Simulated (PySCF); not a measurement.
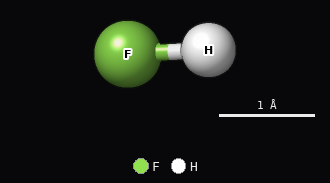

**Figure 1.** The structure as given in the input (ball-and-stick view, seen at a tilt).

**Excited-state calculation of HF**

System: HF (hydrogen fluoride).
Method: TDDFT PBE0/def2-SVPD, vertical, gas phase, core orbitals frozen in the response (PySCF 2.14.0).

The geometry comes from this level: PBE0-D3(BJ)/def2-SVP.

**The input**
```
{"job": {"kind": "uv", "xc": "PBE0", "basis": "def2-SVPD", "nstates": 6, "ntriplets": 0}, "charge": 0, "multiplicity": 1}
F      0.447419    -0.076516     0.074813
H     -0.441905     0.079052    -0.103111
```

The first line tells a small driver script what to run in PySCF; the rest is the geometry in Å.

Launch command:
```bash
OMP_NUM_THREADS=1 python <driver script> task.json out
```

**The program's output**
```
coarse grid: 1712 points
cycle   1  E = -100.2352687521  dE = -4.981e-02  |g| = 4.325e-01  |ddm| = 9.802e-01
cycle   2  E = -100.2071669578  dE =  2.810e-02  |g| = 6.195e-01  |ddm| = 5.819e-01
cycle   3  E = -100.2682595620  dE = -6.109e-02  |g| = 2.326e-02  |ddm| = 3.261e-01
cycle   4  E = -100.2683450010  dE = -8.544e-05  |g| = 2.417e-03  |ddm| = 1.528e-02
cycle   5  E = -100.2683458136  dE = -8.126e-07  |g| = 2.285e-04  |ddm| = 1.183e-03
final grid: 16976 points
cycle   6  E = -100.2787947332  dE = -1.007e-05  |g| = 2.192e-03  |ddm| = 9.681e-03
cycle   7  E = -100.2787941270  dE =  6.062e-07  |g| = 3.010e-03  |ddm| = 2.483e-03
cycle   8  E = -100.2787955446  dE = -1.418e-06  |g| = 2.942e-05  |ddm| = 1.557e-03
cycle   9  E = -100.2787955449  dE = -3.434e-10  |g| = 5.735e-06  |ddm| = 4.816e-05
converged SCF energy = -100.2787955449

Static polarisability (au): isotropic 5.454, principal 4.999 4.999 6.363

Singlet excitations
state   eV       nm        f      main configurations
  1  10.3097    120.3   0.03145   H->L 0.99
  2  10.3098    120.3   0.03145   H-1->L 0.99
  3  14.2049     87.3   0.14060   H-2->L 0.80, H->L+3 0.09, H-1->L+2 0.09
  4  14.3359     86.5   0.00000   H->L+2 0.40, H-1->L+3 0.40, H-1->L+2 0.10
  5  14.3359     86.5   0.00000   H->L+3 0.40, H-1->L+2 0.40, H->L+2 0.10
  6  14.3409     86.5   0.00000   H-1->L+3 0.50, H->L+2 0.49
```

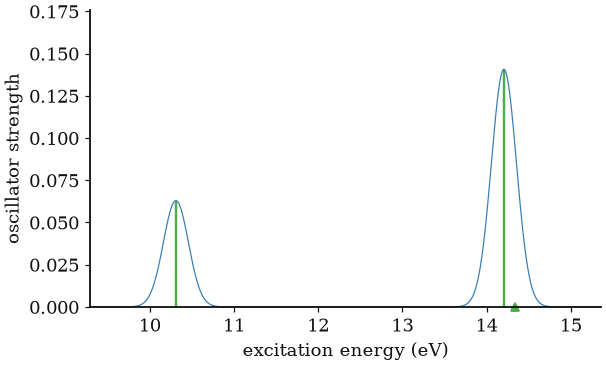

**Figure 2.** Computed excitations as sticks (degenerate states added up, dark ones marked on the axis), with a Gaussian envelope of 0.35 eV full width at half maximum, scaled to the tallest. Of the 6 states the lowest lies at 10.31 eV (f = 0.031); the strongest line is at 14.20 eV, or 87 nm (f = 0.141).

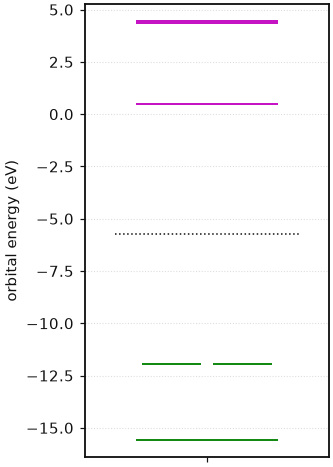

**Figure 3.** Orbital energies near the frontier; the dotted line parts filled from empty levels, and levels within 0.02 eV of each other stand side by side. Highest filled −11.92 eV, lowest empty 0.48 eV, 12.40 eV apart.

**Results in brief**

- outcome: converged
- total energy: −100.278796 hartree
- HOMO: −11.92 eV
- LUMO: 0.48 eV
- dipole moment: 1.84 D
- mean polarisability: 5.45 a.u.
- lowest excitation: 10.31 eV
- hardware: 1 CPU thread, shared host
- peak memory: 0.31 GiB

The TDDFT PBE0/def2-SVPD run behind this (2 atoms in its input) took 0.31 s (wall time) on one thread of Arm Neoverse V1. The machine was shared, so the time is rough.
